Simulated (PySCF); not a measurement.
**C₆H₇AlClN (SMILES C=[CH][Al]([Cl])[n]1cccc1): density, localisation and related maps**

```yaml
atoms:
  - { symbol: C, position_ang: [3.6292, 0.4822, -0.2379] }
  - { symbol: C, position_ang: [2.3181, 0.7122, -0.2864] }
  - { symbol: Al, position_ang: [1.0584, -0.6962, 0.2857] }
  - { symbol: Cl, position_ang: [1.6377, -2.5141, 0.9554] }
  - { symbol: N, position_ang: [-0.7344, -0.3236, 0.2006] }
  - { symbol: C, position_ang: [-1.3174, 0.8477, -0.2278] }
  - { symbol: C, position_ang: [-2.6733, 0.7429, -0.1485] }
  - { symbol: C, position_ang: [-2.9591, -0.5491, 0.3513] }
  - { symbol: C, position_ang: [-1.7639, -1.1711, 0.5530] }
  - { symbol: H, position_ang: [4.0241, -0.4632, 0.1096] }
  - { symbol: H, position_ang: [4.3706, 1.2117, -0.5371] }
  - { symbol: H, position_ang: [1.9863, 1.6842, -0.6458] }
  - { symbol: H, position_ang: [-0.7065, 1.6683, -0.5566] }
  - { symbol: H, position_ang: [-3.3915, 1.4947, -0.4137] }
  - { symbol: H, position_ang: [-3.9334, -0.9585, 0.5359] }
  - { symbol: H, position_ang: [-1.5525, -2.1593, 0.9234] }
```

Geometry: GFN2-xTB.

All numbers below come from CAM-B3LYP/def2-SVPD, SCF density, gas phase (PySCF).

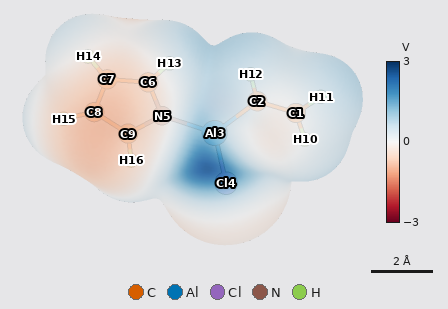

Figure 1. The molecular electrostatic potential painted on the density surface at 0.001 e/bohr³, seen at a tilt; the colour scale runs from red (negative) to blue (positive).

Question: Describe the electrostatic potential map.

Answer: The most negative region (about −0.9 V) lies over the π face of C7 and C8, the most positive (about +2.4 V) over Al3.

Question: What dipole moment does the calculation give?

Answer: Its dipole moment is 1.98 D.

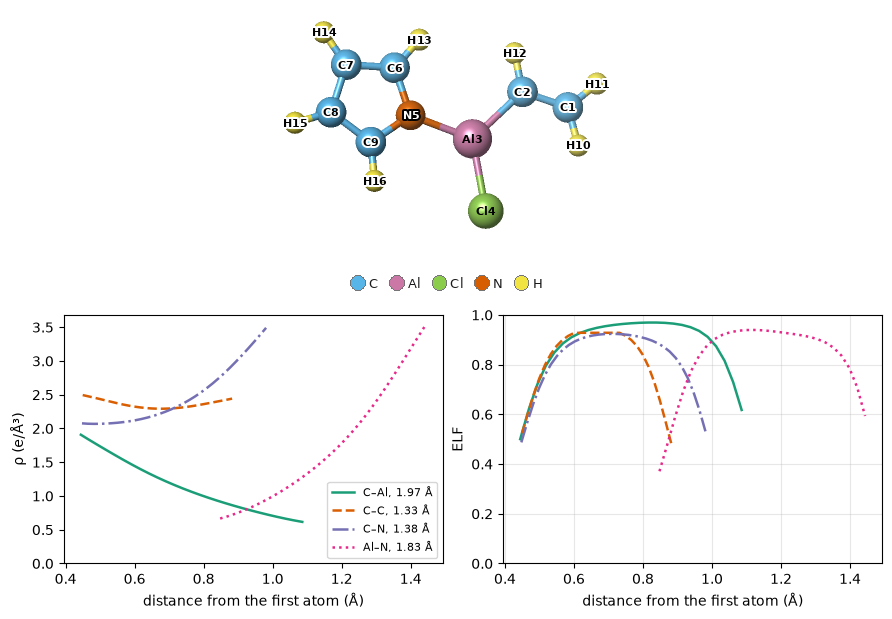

Figure 2. Electron density and electron localisation function along straight lines between neighbouring atoms. The curves leave out the atomic cores. The structure is drawn too.

Question: Compare the contacts.

Answer: C–Al (1.97 Å): the density is about 0.72 e/Å³ at the midpoint; the ELF peaks at about 0.95 between the atoms (a shared but strongly polarised pair).
C–C (1.33 Å): the density is about 2.3 e/Å³ at the midpoint; the ELF peaks at about 0.95 between the atoms (a multiple bond).
C–N (1.38 Å): ρ at the midpoint is about 2.2 e/Å³; the ELF peaks at about 0.90 between the atoms; a covalent bond.
Al–N (1.83 Å): ρ is about 0.79 e/Å³ halfway; the ELF peaks at about 0.95 between the atoms (a polar covalent bond).

The TDDFT CAM-B3LYP/def2-SVPD run behind this (16 atoms in its input) took 2.3 min (wall time) on one thread of Arm Neoverse N1, with a peak memory of 1.2 GiB. The host was shared with other jobs.
